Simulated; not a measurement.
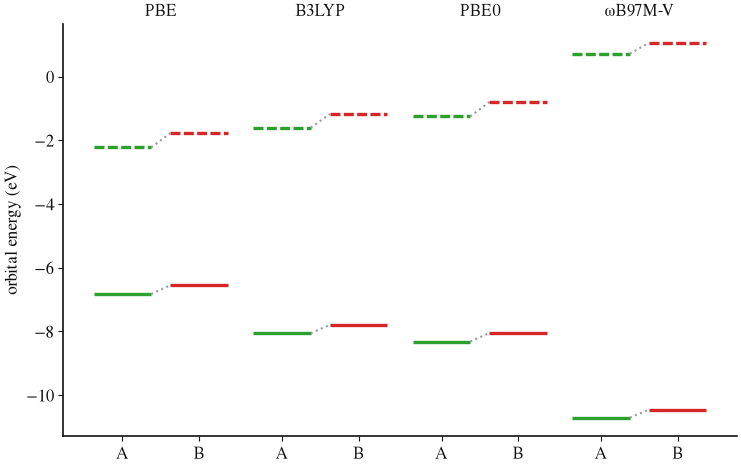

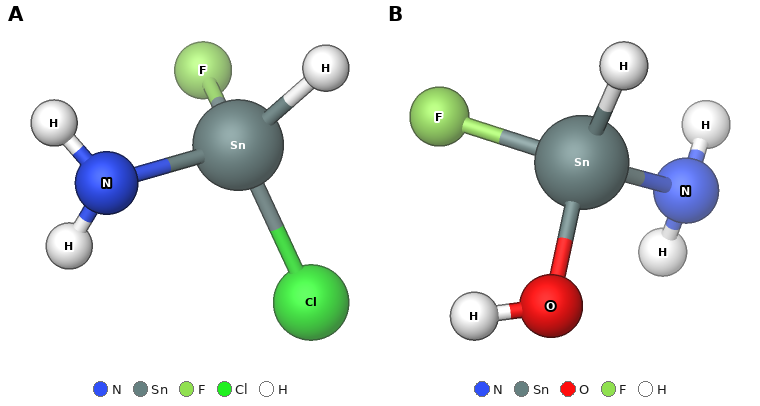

One change: A, SnNH₃ClF (SMILES [NH2][Sn@H]([F])[Cl]), becomes B, SnNH₄OF (SMILES [NH2][Sn@H]([OH])[F]). Cl on Sn is replaced by OH. HOMO (solid) and LUMO (dashed) computed in def2-TZVPP at PBE0-D4/def2-TZVP geometries, both minima by their frequencies, gas phase. Empty levels above zero depend strongly on the basis.

**What does the change do to HOMO and LUMO?**

PBE: the HOMO rises by 0.27 eV, the LUMO rises by 0.45 eV, and the separation goes from 4.60 to 4.77 eV. B3LYP: the HOMO rises by 0.26 eV, the LUMO rises by 0.43 eV, and the separation goes from 6.45 to 6.62 eV. PBE0: the HOMO rises by 0.27 eV, the LUMO rises by 0.45 eV, and the separation goes from 7.07 to 7.25 eV. ωB97M-V: the HOMO rises by 0.25 eV, the LUMO rises by 0.34 eV, and the separation goes from 11.42 to 11.51 eV.

**Do the functionals agree on the effect?**

They agree on the direction for both levels; the HOMO shift lies between 0.25 and 0.27 eV and the LUMO shift between 0.34 and 0.45 eV, while the separations themselves differ by up to 6.8 eV between functionals.

Known limits of this run: core potentials past krypton; spin-orbit coupling is left out, and with Sn it can shift these values.
